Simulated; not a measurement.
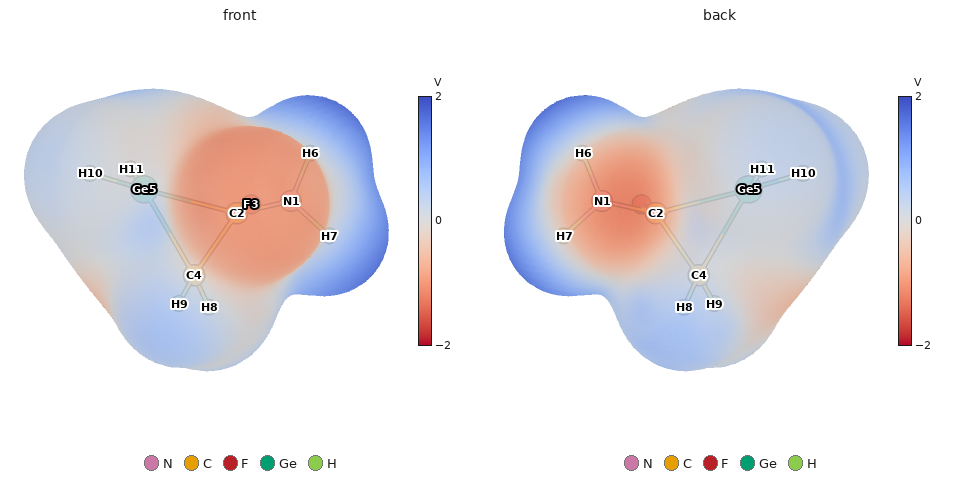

Figure 1: C$_{2}$H$_{6}$FGeN (SMILES N[C]1(F)[CH2][GeH2]1). The electrostatic potential painted on the density surface at 0.002 e/bohr³, seen from the front and from behind; red is negative and blue positive.

Method: RKS PBE/def2-SVP.

```yaml
atoms:
  - { symbol: N, position_ang: [-1.4470, 0.6527, 0.0296] }
  - { symbol: C, position_ang: [-0.0723, 0.3779, 0.0150] }
  - { symbol: F, position_ang: [0.7755, 1.4956, 0.1233] }
  - { symbol: C, position_ang: [0.4120, -0.6279, -1.0121] }
  - { symbol: Ge, position_ang: [0.5682, -1.2962, 0.8556] }
  - { symbol: H, position_ang: [-1.7375, 1.1549, 0.8750] }
  - { symbol: H, position_ang: [-1.7440, 1.1854, -0.8017] }
  - { symbol: H, position_ang: [-0.3449, -1.0601, -1.6874] }
  - { symbol: H, position_ang: [1.3685, -0.3697, -1.4962] }
  - { symbol: H, position_ang: [2.0096, -1.3755, 1.3859] }
  - { symbol: H, position_ang: [-0.4404, -2.3649, 1.3083] }
```

### Describe the electrostatic potential map.

The most negative region (about −1.2 V) lies over N1, the most positive (about +1.5 V) over H6 and H7. N1 is a likely acceptor of a hydrogen bond.

Cost: the PBE/def2-SVP relaxation behind this (11 atoms in its input) needed 35 s of wall time on 2 threads of Intel Xeon 6975P-C (Granite Rapids), with a peak memory of 0.18 GiB. The host was shared, so the time is rough. The program was a development build.
